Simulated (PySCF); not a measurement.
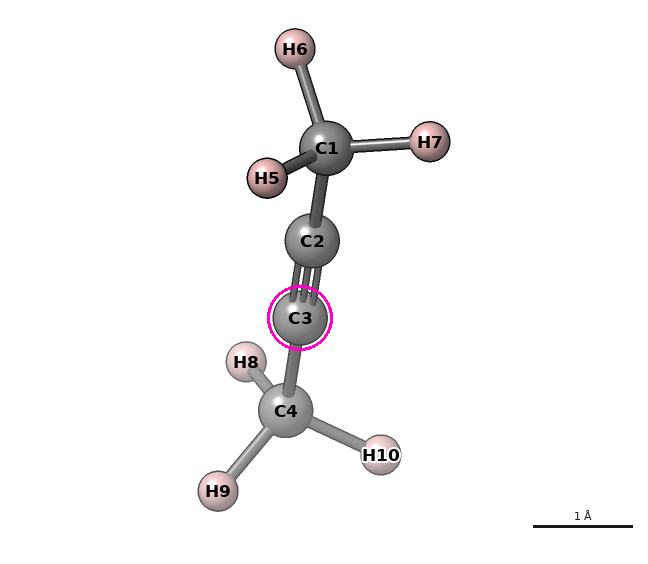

Orthographic view. Atoms fade into the background with distance from the viewer. The geometry was computed by an optimisation with PBE0-D3(BJ)/def2-SVP. No frequency run is at hand to confirm it as a minimum.

**Which atoms are bonded to the circled atom?**

The circled atom is C3; it is bonded to C2, C4.

**Which atom is nearest the viewer?**

H5, 2.4 Å in front of the mean position.

**Which atom is farthest from the viewer?**

H8, 2.5 Å behind the mean position.

**What is the shortest path along bonds from the circled atom to H5?**

C3–C2–C1–H5, 3 bonds; through space the two are 3.23 Å apart.

The PBE0-D3(BJ)/def2-SVP geometry optimisation behind this (10 atoms in its input) needed 4.7 s of wall time on one thread (processor not recorded).
